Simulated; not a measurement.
The input:

```
crystal:
  lattice:
    - [4.903444585, 0.0, 0.0]
    - [0.0, 4.903444585, 0.0]
    - [0.0, 0.0, 4.903444585]
  atoms:
    - { symbol: Mn, position: [0.0, 0.0, 0.0], spin: 0.5 }
    - { symbol: Cl, position: [0.5, 0.0, 0.0] }
    - { symbol: Cl, position: [0.0, 0.0, 0.5] }
    - { symbol: Cl, position: [0.0, 0.5, 0.0] }
basis:
  ecutwfc: 420
  ecutrho_ratio: 4
kpoints:
  mp_grid: { grid: [3, 3, 3] }
hamiltonian:
  xc: pbe
  hubbard: { sites: [{ species: Mn, l: d, u_eff: 3.9 }] }
scf:
  occupations: { method: gaussian, width: 0.05 }
output:
  forces: true
  stress: true
  eigenvalues: true
  populations: true
  hubbard: { sites: [{ species: Mn, l: d }] }
magnetization:
  spin_polarized: true
```

Run as:
```bash
dft run input.yaml --threads 2 --pin off --max-ram 2662MiB --backend cpu --events-out ev --progress --plain --runs-dir out
```

How will the Mn d shell be filled?

Counting eigenvalues over 0.6 as filled, Mn has 5 filled d states (d⁵), 5 up and 0 down, high spin; the eigenvalues sum to 5.2. The small eigenvalues come from mixing with neighbours' orbitals.

The structure was built from a prototype or by substitution, so it need not be a known phase. The k mesh is coarse for this system. Open shells can settle in several states, and this one need not be the lowest.

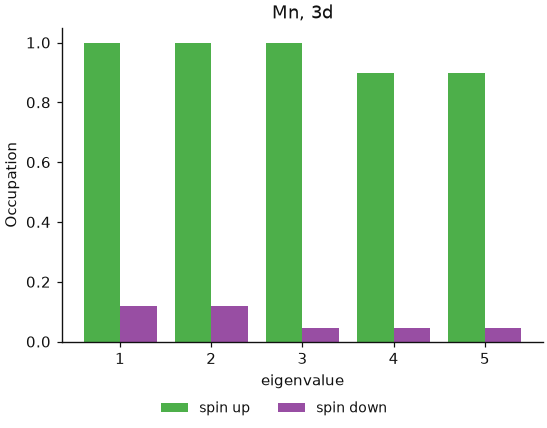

Eigenvalues of the local occupation matrix of the d shell (Löwdin-orthogonalised atomic projectors).

The PBE+U single point behind this (4 atoms in its input) needed 2.1 s of wall time on 2 threads of Arm Neoverse V2, with a peak memory of 0.36 GiB. The host was shared, so the time is rough. The program was a development build.
